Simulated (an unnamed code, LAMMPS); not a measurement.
# Liquid (K,Li)2CO3 at 1000 K (186 atoms): cost and accuracy of settings, part 3 of 4

One fixed geometry of liquid (K,Li)2CO3 at 1000 K (186 atoms) is solved on a ladder of settings. A setting counts as converged where the r.m.s. difference of forces stays under 1 % of the r.m.s. force.

unnamed code; Kohn-Sham DFT, PBE, PAW (set soft_2), plane waves.

The cell: 31 C, 93 O, 24 K and 38 Li. The starting topology of bonds comes from the classical model. Only the Γ point is sampled, in a cell whose shortest periodic width is 14 Å.

So far. Step 5 (Functional LDA): Forces differ from the reference by 309 meV/Å r.m.s., 13 % of their size; the pressure by -5.0 GPa and the gap by -0.11 eV. Step 6 (Cutoff 250 eV): Forces differ from the reference by 282 meV/Å r.m.s., 12 % of their size, far over a tolerance of 1 %; the energy by +1109 meV/atom, the pressure by +0.35 GPa and the gap by +0.017 eV. The setting is coarser than the default on purpose.

## 7. Charge +1 (smearing 0.025 eV, spin polarised)

One electron is taken out with the atoms held, which probes the frontier levels; spin is allowed. Besides, the occupations change to fermi-dirac smearing of 0.025 eV.

Input file input.yaml:

```yaml
crystal:
  lattice:
    - [13.88403, 0.0, 0.0]
    - [0.0, 13.88403, 0.0]
    - [0.0, 0.0, 13.88403]
  atoms:
    [... the 186 atom lines of step 3 ...]
total_charge: 1
kpoints:
  mp_grid: { grid: [1, 1, 1] }
hamiltonian:
  xc: pbe
scf:
  occupations: { method: fermi_dirac, width: 0.025 }
  lower_state_search: "off"
output:
  forces: true
  stress: true
  populations: intrinsic
  dos:
    method: { smearing: { sigma: 0.1 } }
    de: 0.1
    projected: { site_lists: { C: [C], K: [K], Li: [Li], O: [O] } }
  eigenvalues: true
  write_density: true
  write_potential: true
  volumetric_format: npy
magnetization:
  spin_polarized: true
```

Started as:

```
$ dft run input.yaml --threads 8 --pin off --max-ram 15872MiB --backend cpu --events-out ev --progress --plain --runs-dir out
```

Numbers of over 12 decimals in the logs are rounded to 6 here.

The log of the run:

```text
[...]
Crystal: 186 atoms, lattice volume = 2676.373 Å³
Basis set: ecut = 420 eV, 52299 PW (Γ), exchange–correlation on 192×192×192 points (8 copies of the dense FFT grid, shifted against one another)
Bands: 692, of which v1, the nominal top of the filled ones, is band 506 counted from 1 (505 counted from 0)
Symmetry: 1 space group operations
[...]
k-points: 1
[...]
SCF iter   1: F=—  HF=-105368.578703 eV  |F-HF|=—  |Δ(HF+E_count)|=         —  Δρ=3.78e-2 (↑3.78e-2 ↓3.78e-2)  dr2=1.87e2  dr2_m=0.00e0  M=0.000 μB ∫|m|=0.000 μB  β_m=0.30  ethr=3.10e-3  ⟨swp⟩=6.0  Hψ=3049  notcnv=0  defer=158
[...]
SCF iter   3: F=—  HF=-105311.463991 eV  |F-HF|=—  |Δ(HF+E_count)|=    1.88e1  Δρ=1.46e-2 (↑1.46e-2 ↓1.46e-2)  dr2=2.86e1  dr2_m=0.00e0  M=0.000 μB ∫|m|=0.000 μB  β_m=0.48  ethr=3.10e-3  ⟨swp⟩=4.0  Hψ=1796  notcnv=0  defer=178
[...]
SCF iter  48: F=-105305.110607 eV  HF=-105305.110607 eV  |F-HF|=7.04e-9  |Δ(HF+E_count)|=  5.97e-10  Δρ=5.42e-7 (↑1.89e-7 ↓5.42e-7)  dr2=9.43e-9  dr2_m=2.77e-9  M=0.883 μB ∫|m|=0.981 μB  β_m=0.28  ethr=9.52e-12  ⟨swp⟩=6.0  Hψ=6023  notcnv=0
SCF iter  49: F=-105305.110607 eV  HF=-105305.110607 eV  |F-HF|=1.19e-9  |Δ(HF+E_count)|=  3.06e-10  Δρ=2.23e-7 (↑1.37e-7 ↓2.23e-7)  dr2=1.94e-9  dr2_m=5.69e-10  M=0.883 μB ∫|m|=0.981 μB  ethr=1.00e-12  ⟨swp⟩=5.0  Hψ=5959  notcnv=0
SCF 1 converged in 49 iterations: F = -105305.110607 eV  dr2 = 1.94e-9
[...]
SCF converged after 49 iterations
Magnetization: 0.8826 μB (505.9413 up, 505.0587 down)
Absolute magnetization: 0.9815 μB (∫|ρ↑−ρ↓|, with the PAW one-centre terms)
[...]
Per-site moments (μB) at R_I (Å): [(-6.103117548035641e-5, 0.470755), (0.00215912, 0.503546), (0.000941308, 0.542189), (0.00102142, 0.470755), (-0.000987345, [...]
Free energy (F): -105305.110607 eV
[...]
Internal energy: -105305.042879 eV  (E = F + TS)
E sigma→0 (E₀):  -105305.076743 eV
Entropy (-TS):   -0.067728 eV (-0.364 meV/atom)
Fermi energy:    2.636817 eV
[...]
Σ components = -105305.110607   (vs F -105305.110607, Δ=0.00e0)
--- Forces (eV/Å), atoms counted from 1 ---
  atom   1  C     -2.44377931     5.81942905    -5.05829394
  atom   2  O     -5.02825423    -4.20137267    -7.74125765
  atom   3  O     -0.74725049    -0.44013404    -0.38232210
  atom   4  O     10.08694105    -2.05102171    12.20938984
[...]
atom 186  Li    -0.03478495    -0.56617723     0.18850335
  max |Σ_I F_I| component: 5.30e-5 eV/Å
--- Stress (GPa, compression-positive) ---
        4.398689       0.208956       1.641485
        0.208956       4.388098      -0.739404
        1.641486      -0.739404       4.477711
  P = ⅓ Tr σ = 4.4215 GPa (44.215 kbar)
--- Band table (eV) ---
[...]
--- intrinsic populations: 186 sites ---
  site symbol       q [e]    m [muB]
     0      C      3.3703    -0.0003
     1      O      6.7615     0.0037
     2      O      6.7937     0.0015
[...]
185     Li      2.2485    -0.0001
  spilling = -0.000000 (of n_electrons = 1011.000000)
```

The job ended after 4.5 min (8 threads of Arm Neoverse V1, shared host; peak memory 8 GiB).

Keys that differ from the reference: magnetization.spin_polarized = true, scf.lower_state_search = "off", scf.occupations.method = "fermi_dirac", scf.occupations.width = 0.025 and total_charge = 1.

Forces differ from the reference by 78 meV/Å r.m.s., 3.4 % of their size. It took 4.4 times the reference's time (shared host, so rough). The charged cell sits on a uniform background, and 6 levels, counted over both spins, are partly filled, with a moment of 0.88 μB; smearing, self-interaction or a start without moments can each leave the charge so.

Numbers from this run:

| Item | Value |
| --- | --- |
| free energy | -105305.1106 eV |
| free energy per atom | -566.1565 eV/atom |
| SCF cycles | 49 |
| pressure | 4.421 GPa |
| r.m.s. force component | 2.281 eV/Å |
| longest force | 15.97 eV/Å |
| Fermi energy | 2.637 eV |
| levels partly filled by over 2 per cent | 6 |
| total moment | 0.8826 μB |
| absolute moment | 0.9815 μB |

Length of the force by element and coordination:

| element | coordination | atoms | mean length of the force (eV/Å) | spread | least | most |
| --- | --- | --- | --- | --- | --- | --- |
| C | all | 31 | 4.68 | 1.96 | 1.15 | 8.84 |
| K | all | 24 | 0.562 | 0.285 | 0.218 | 1.26 |
| K | 5 | 4 | 0.616 | 0.397 | 0.22 | 1.26 |
| K | 6 | 10 | 0.510 | 0.242 | 0.262 | 0.978 |
| K | 7 | 6 | 0.561 | 0.298 | 0.218 | 1.16 |
| K | 8 | 3 | 0.638 | 0.212 | 0.383 | 0.902 |
| K | 9 | 1 | 0.653 | 0 | 0.653 | 0.653 |
| Li | all | 38 | 0.659 | 0.287 | 0.171 | 1.37 |
| Li | 3 | 6 | 0.776 | 0.248 | 0.361 | 1.19 |
| Li | 4 | 20 | 0.683 | 0.346 | 0.171 | 1.37 |
| Li | 5 | 11 | 0.546 | 0.111 | 0.393 | 0.709 |
| Li | 6 | 1 | 0.730 | 0 | 0.730 | 0.730 |
| O | all | 93 | 3.76 | 2.85 | 0.697 | 16.0 |
| O | 2 | 1 | 2.37 | 0 | 2.37 | 2.37 |
| O | 3 | 8 | 3.86 | 1.88 | 1.65 | 6.66 |
| O | 4 | 43 | 3.73 | 3.02 | 0.697 | 16.0 |
| O | 5 | 37 | 3.69 | 2.65 | 0.957 | 11.1 |
| O | 6 | 4 | 4.99 | 4.11 | 1.35 | 11.9 |

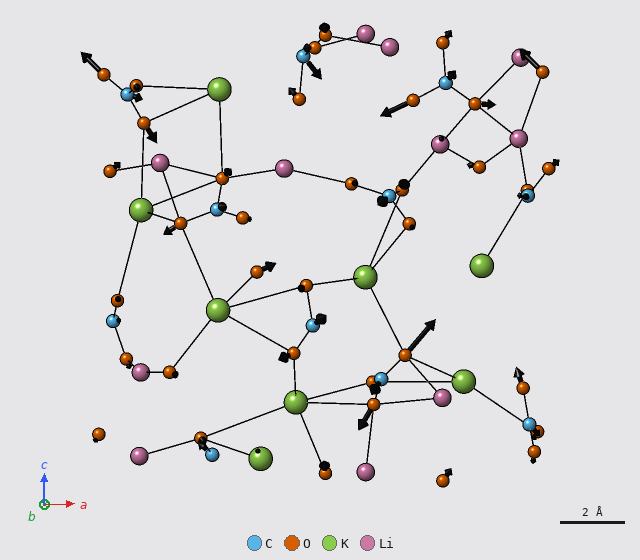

Forces as arrows; the longest in the cell is 16.0 eV/Å. Drawn is a slice 4 Å thick, seen along the normal of the ac plane. Bonds to atoms that aren't drawn are left out.

Intrinsic-atomic-orbital charges by element and coordination:

```csv
element,coordination,atoms,mean charge (e),spread,least,most
C,all,31,0.608,0.019,0.558,0.645
K,all,24,0.852,0.0126,0.835,0.877
K,5,4,0.858,0.0045,0.851,0.863
K,6,10,0.858,0.0119,0.842,0.877
K,7,6,0.848,0.013,0.835,0.874
K,8,3,0.84,0.0037,0.837,0.845
K,9,1,0.835,0,0.835,0.835
Li,all,38,0.775,0.0138,0.751,0.804
Li,3,6,0.794,0.0072,0.783,0.804
Li,4,20,0.772,0.012,0.751,0.795
Li,5,11,0.773,0.0101,0.761,0.792
Li,6,1,0.752,0,0.752,0.752
O,all,93,-0.728,0.0458,-0.875,-0.64
O,2,1,-0.649,0,-0.649,-0.649
O,3,8,-0.706,0.0371,-0.763,-0.641
O,4,43,-0.721,0.0405,-0.824,-0.64
O,5,37,-0.739,0.0452,-0.875,-0.665
O,6,4,-0.780,0.0503,-0.846,-0.705
```

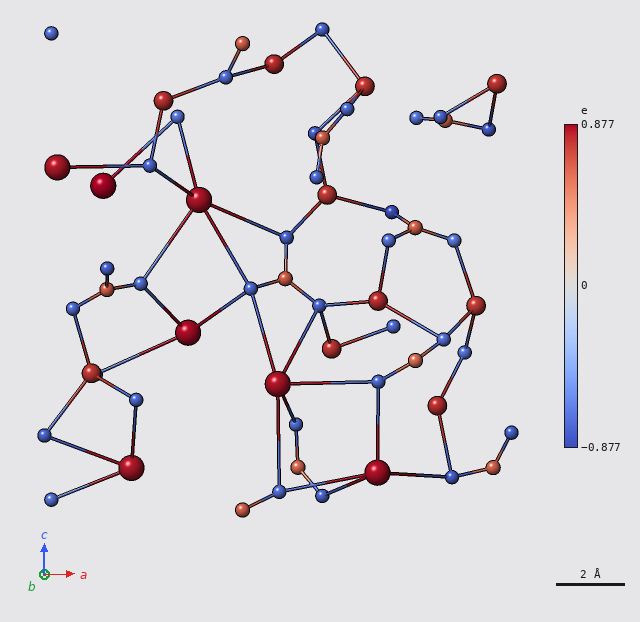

Atoms coloured by intrinsic-atomic-orbital charge. Drawn is a slice 4 Å thick, seen along the normal of the ac plane. Bonds to atoms that aren't drawn are left out.

Density of states as counts of states in windows of 1 eV (from the Fermi level), total and the larger projections:

```csv
from (eV),to (eV),total up,total down,O p,C p,O s,K p
-14,-13,17.4,17.4,0.2,0.0,0.0,34.3
-13,-12,54.3,54.3,1.1,0.2,0.1,106.6
-12,-11,0.3,0.3,0.0,0.0,0.0,0.7
-11,-9,0.0,0.0,0.0,0.0,0.0,0.0
-9,-8,7.9,7.8,8.8,0.3,4.1,0.1
-8,-7,26.9,27.0,30.4,3.2,13.3,0.4
-7,-6,61.2,60.7,77.5,26.4,13.4,0.5
-6,-5,28.0,28.5,36.1,12.3,6.7,0.2
-5,-4,0.0,0.0,0.0,0.0,0.0,0.0
-4,-3,7.5,7.0,13.5,0.1,0.1,0.0
-3,-2,62.4,61.5,117.9,0.5,0.4,0.2
-2,-1,54.0,55.5,105.9,0.4,0.2,0.2
-1,0,30.3,28.1,57.3,0.1,0.1,0.0
0,1,0.8,3.0,3.7,0.0,0.0,0.0
1,2,0.0,0.0,0.0,0.0,0.0,0.0
2,3,1.0,1.0,0.8,0.6,0.1,0.0
3,4,6.2,6.1,2.4,2.4,0.9,0.0
4,5,20.8,20.7,8.8,9.9,1.7,0.1
```

Between -26 and -14 eV lie 186 more states.

The stored curve holds about 884 of the 1011 electrons; the rest, give or take the few that broadening carries across the Fermi level, lie in deeper levels below its range.

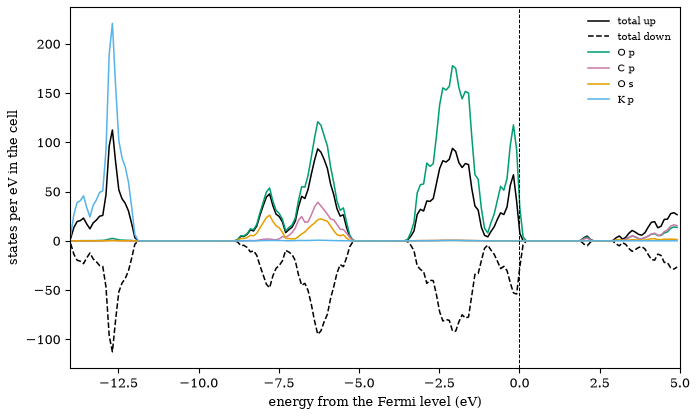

Total and projected density of states, with the broadening of the input. Down spins are drawn downwards.

The levels nearest the highest filled one (over half full), pooled over k-points and spins:

| level less the highest filled one (eV) | occupation |
| --- | --- |
| -0.0708 | 0.96 |
| -0.0626 | 0.946 |
| -0.0561 | 0.931 |
| -0.0352 | 0.853 |
| -0.027 | 0.807 |
| 0 | 0.588 |
| 2.09 | 0 |
| 2.10 | 0 |
| 3.10 | 0 |
| 3.10 | 0 |
| 3.40 | 0 |
| 3.40 | 0 |

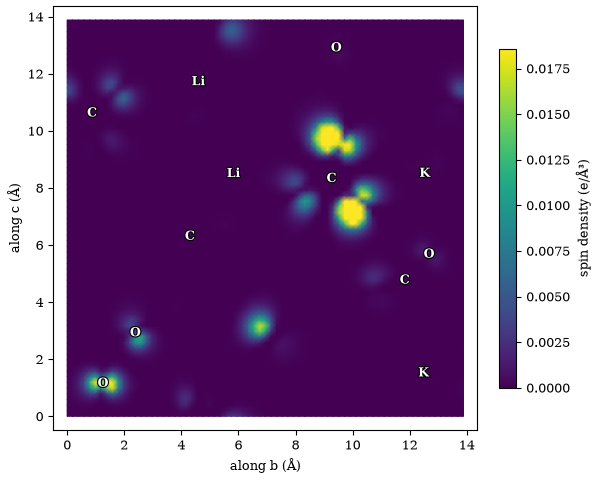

Spin density in the bc plane at fractional x = 0.261, with atoms of C and O and K and Li within 0.2 Å of it. The map starts off the cell's origin, so that atoms lie inside it.

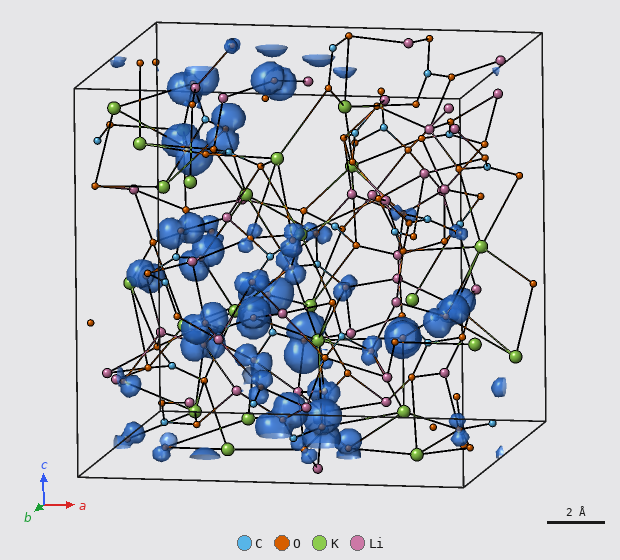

Surface of spin density = 0.0055 e/Å³, which holds about 70 % of the integral of its size. Bonds to atoms that aren't drawn are left out.

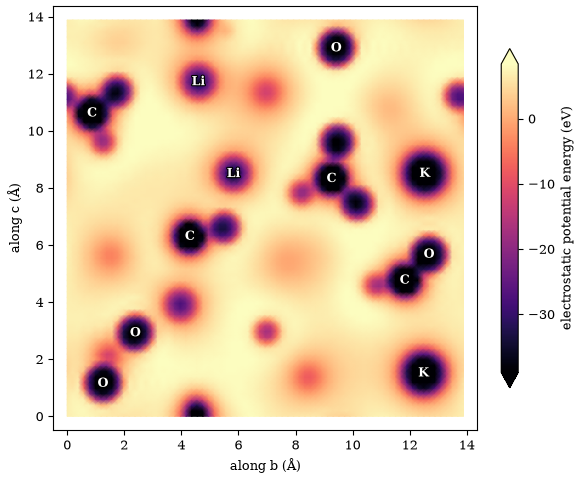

Electrostatic potential energy in the bc plane at fractional x = 0.261, with atoms of C and O and K and Li within 0.2 Å of it. With pseudopotentials it is smooth inside the atoms' cores, unlike the true potential. The map starts off the cell's origin, so that atoms lie inside it.

## 8. Support functions low

With localised support functions most steps grow linearly with size, though the diagonalisation grows faster unless the density matrix is cut; this run measures error and cost at this size.

This step: Kohn-Sham DFT, PBE, PAW (set soft_2), localised support functions (low) (unnamed code).

input.yaml, the sections that differ from step 7:

```yaml
scf:
  occupations: { method: gaussian, width: 0.05 }
  eigensolver: { kind: { support_functions: { accuracy: low } } }
  max_iter: 150
output:
  forces: true
  stress: true
  populations: true
  dos:
    method: { smearing: { sigma: 0.08 } }
    de: 0.1
    projected: { site_lists: { C: [C], K: [K], Li: [Li], O: [O] } }
  eigenvalues: true
# crystal, kpoints, hamiltonian: as in step 7
# total_charge: removed
# magnetization: removed
```

The log of the run:

```text
Warning: scf.eigensolver.kind.support_functions: disabling space-group detection — the functions' gradient is summed over unrotated k-points, so no spatial operation reduces the k-mesh or symmetrises the density; time reversal is kept, so that k and −k are solved as one point where they differ and the mesh holds both, and exact exchange and, on two spinor components, a DFT+U term hold to it where the run has them: [...]
settings of this run that can trade accuracy for cost: scf.eigensolver.kind.support_functions; scf.eigensolver.kind.support_functions.accuracy: low [...]
[...]
Crystal: 186 atoms, lattice volume = 2676.373 Å³
Basis set: ecut = 420 eV, 52299 PW (Γ), exchange–correlation on 240×240×240 points (8 copies of the dense FFT grid, shifted against one another)
Bands: 608, of which v1, the nominal top of the filled ones, is band 506 counted from 1 (505 counted from 0)
Symmetry: 1 space group operations
k-points: 1
[...]
SCF iter   1: F=—  HF=-105303.360704 eV  |F-HF|=—  |Δ(HF+E_count)|=         —  Δρ=8.10e-2  dr2=1.91e2  ethr=1.00e-1
[...]
SCF iter  13: F=—  HF=-105303.173117 eV  |F-HF|=—  |Δ(HF+E_count)|=   3.03e-3  Δρ=3.91e-5  dr2=8.82e-5  ethr=3.11e-8  κ⁻¹=1.5e-4(r=7)
SCF iter  14: F=-105303.177934 eV  HF=-105303.177938 eV  |F-HF|=3.17e-6  |Δ(HF+E_count)|=   4.82e-3  Δρ=1.87e-5  dr2=1.91e-5  ethr=8.72e-9
SCF 1 converged in 14 iterations: F = -105303.213901 eV  dr2 = 1.91e-5
[...]
output.dos: on the support functions the solved levels are converged up to 4.878 eV from the Fermi level, so that the curves end at 4.381 eV, below the run's highest bands: a larger scf.n_extra_bands or scf.max_iter (beside forces or a stress its default or more) can extend them
SCF converged after 14 iterations
Stability not checked: this state was not tested for a lower state beside it, because the mixer in use, unlike msr1, does not test its closes by its own steps (another_mixer; see scf.mixing.algorithm and scf.lower_state_search)
Free energy (F): -105303.213901 eV
[...]
Internal energy: -105303.213901 eV  (E = F + TS)
E sigma→0 (E₀):  -105303.213901 eV
Fermi energy:    3.854447 eV
[...]
Σ components = -105303.213901   (vs F -105303.213901, Δ=0.00e0)
--- Forces (eV/Å), atoms counted from 1 ---
  atom   1  C     -2.46994648     5.72229688    -5.10677104
  atom   2  O     -4.95380672    -4.10066768    -7.76840947
  atom   3  O     -0.71730342    -0.42854936    -0.38558574
  atom   4  O     10.13546254    -2.02153610    12.21547037
[...]
atom 186  Li    -0.07673535    -0.61664921     0.22886456
  max |Σ_I F_I| component: 3.84e-3 eV/Å
--- Stress (GPa, compression-positive) ---
        4.176159       0.205107       1.647630
        0.205108       4.168671      -0.778305
        1.647630      -0.778305       4.282508
  P = ⅓ Tr σ = 4.2091 GPa (42.091 kbar)
--- Band table (eV) ---
[...]
--- Löwdin populations: 186 sites ---
  site symbol       q [e]
     0      C      3.3257
     1      O      6.6637
     2      O      6.7081
[...]
185     Li      2.2471
  spilling = 0.009228 (of n_electrons = 1012.000000)
[...]
```

It took 3.6 min on 8 threads; peak memory 8.1 GiB.

The program notes that the band table was not solved further than the SCF left it and it switched symmetry off.

Keys that differ from the reference: support_functions.accuracy = "low" and scf.max_iter = 150.

Forces differ from the reference by 5.6 meV/Å r.m.s., 0.24 % of their size, well within a tolerance of 1 %; the energy by -4.9 meV/atom and the pressure by -0.021 GPa. It took 3.6 min and 14 cycles; the reference's time can't be set against it, since the two runs asked for unlike analyses.

## 9. Functional r2SCAN (500 eV)

The meta-GGA r2SCAN uses the kinetic energy density as well as the density and its gradient. Besides, the cutoff goes from 420 to 500 eV.

This step: Kohn-Sham DFT, r2SCAN, PAW (set soft_2), plane waves (unnamed code).

input.yaml, the sections that differ from step 8:

```yaml
hamiltonian:
  xc: r2scan
scf:
  occupations: { method: gaussian, width: 0.05 }
output:
  forces: true
  stress: true
  populations: true
  dos:
    method: { smearing: { sigma: 0.15 } }
    de: 0.1
    projected: { site_lists: { C: [C], K: [K], Li: [Li], O: [O] } }
  eigenvalues: true
# crystal, kpoints: as in step 8
```

The log of the run:

```text
[...]
Crystal: 186 atoms, lattice volume = 2676.373 Å³
Basis set: ecut = 500 eV, 67715 PW (Γ), exchange–correlation on 432×432×432 points (64 copies of the dense FFT grid, shifted against one another)
Bands: 692, of which v1, the nominal top of the filled ones, is band 506 counted from 1 (505 counted from 0)
Symmetry: 1 space group operations
[...]
k-points: 1
[...]
SCF iter   1: F=—  HF=-105565.065006 eV  |F-HF|=—  |Δ(HF+E_count)|=         —  Δρ=8.52e-3  dr2=1.87e0  dr2_τ=1.77e1  ethr=1.77e-3  ⟨swp⟩=6.0  Hψ=3017  notcnv=0  defer=92
[...]
SCF iter  10: F=—  HF=-105568.115390 eV  |F-HF|=—  |Δ(HF+E_count)|=   5.35e-7  Δρ=3.04e-6  dr2=2.51e-7  dr2_τ=3.50e-8  ethr=1.42e-10  ⟨swp⟩=2.0  Hψ=955  notcnv=0  defer=181
SCF iter  11: F=-105568.115390 eV  HF=-105568.115390 eV  |F-HF|=3.58e-8  |Δ(HF+E_count)|=   1.88e-7  Δρ=8.37e-7  dr2=2.71e-8  dr2_τ=2.23e-9  ethr=9.88e-12  ⟨swp⟩=15.0  Hψ=4140  notcnv=0
SCF 1 converged in 11 iterations: F = -105568.115390 eV  dr2 = 2.71e-8
[...]
SCF converged after 11 iterations
Free energy (F): -105568.115390 eV
[...]
Internal energy: -105568.115390 eV  (E = F + TS)
E sigma→0 (E₀):  -105568.115390 eV
Fermi energy:    3.648566 eV
[...]
Σ components = -105568.115390   (vs F -105568.115390, Δ=0.00e0)
--- Forces (eV/Å), atoms counted from 1 ---
  atom   1  C     -2.16122432     5.45393868    -5.01809857
  atom   2  O     -5.00972884    -3.68790060    -7.62456582
  atom   3  O     -0.70596582    -0.90094739    -0.35361716
  atom   4  O      9.77810637    -1.71215969    11.90120161
[...]
atom 186  Li    -0.07878081    -0.62985501     0.24160729
  max |Σ_I F_I| component: 5.46e-4 eV/Å
--- Stress (GPa, compression-positive) ---
        1.755895       0.205099       1.594915
        0.205101       1.535872      -0.685684
        1.594918      -0.685684       1.845409
  P = ⅓ Tr σ = 1.7124 GPa (17.124 kbar)
--- Band table (eV) ---
[...]
--- Löwdin populations: 186 sites ---
  site symbol       q [e]
     0      C      3.2796
     1      O      6.6890
     2      O      6.7317
[...]
185     Li      2.2358
  spilling = 0.008970 (of n_electrons = 1012.000000)
```

Elapsed: 2 min, on 8 threads; peak memory 8.9 GiB; 15 min of CPU time.

Forces differ from the reference by 228 meV/Å r.m.s., 9.9 % of their size; the pressure by -2.5 GPa and the gap by +0.43 eV. It took 2 min and 11 cycles; the reference's time can't be set against it, since the two runs asked for unlike analyses.

(Continued in part 4 of 4.)

[Logs are printed without paths, hosts, clocks, repeated set-up lines and the standing remarks that a program may print on its own settings, such as how far it seeks lower states.]

[Hosts, paths, dates, database ids (printed as entryN), source tags and the programs' standing remarks are cut or masked in the printed files.]
